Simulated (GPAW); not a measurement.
Two runs on CaBr2 (2H monolayer).

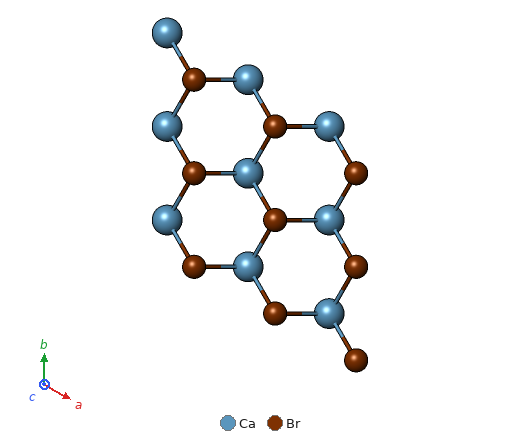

The structure (calcium blue, bromine brown). 3×3×1 cells are drawn.

The cell holds 3 atoms: 1 Ca and 2 Br. Its edges and angles: a = 4.125 Å, b = 4.125 Å, c = 14.700 Å, α = 90.0°, β = 90.0°, γ = 120.0°. Vacuum lies along c.

```xyz
3
Lattice="4.1246 0.0000 0.0000 -2.0623 3.5720 0.0000 0.0000 0.0000 14.7000" Properties=species:S:1:pos:R:3
Ca    0.0000    2.3813    7.3500
Br    2.0623    1.1907    9.1054
Br    2.0623    1.1907    5.5946
```

The structure was relaxed with PBE. The runs that relaxed it are not among those shown.

The first (GPAW, one-shot HSE06 on PBE, PAW, 6×6×1 mesh, static) moved the gap on the mesh from 4.20 eV to 5.61 eV.

Question: What gap does the second give (GPAW, one-shot PBE0 on PBE, PAW, 6×6×1 mesh, static)?

6.42 eV, that is +0.80 eV from the first. A hybrid holds a fixed share of exchange, and no screening is computed.

Measured cost of this study's runs, whether or not they are used above (GPAW, CaBr2, 3 atoms, cutoff 450 eV), all on 8 MPI ranks of Arm Neoverse V1, shared host:

| run | level | k-mesh | wall time |
| --- | --- | --- | --- |
| SCF | PBE | 9×9×1 | 7.8 s |
| hybrid levels | HSE06 on PBE | 6×6×1 | 3.4 s |
| hybrid levels | PBE0 on PBE | 6×6×1 | 4.1 s |

Each time is that of one step. Some steps read the files of earlier runs, which need not all be listed here.

[Paths, hosts, dates, memory and timing lines, banners, echoed tables and standing remarks are left out of the program output.]

[Logs are printed without paths, hosts, clocks, repeated set-up lines and the standing remarks that a program may print on its own settings, such as how far it seeks lower states.]

[Runs of the session that timed out or met a known fault of the program may be left out.]

[Hosts, paths, dates, database ids (printed as entryN), source tags and the programs' standing remarks are cut or masked in the printed files.]
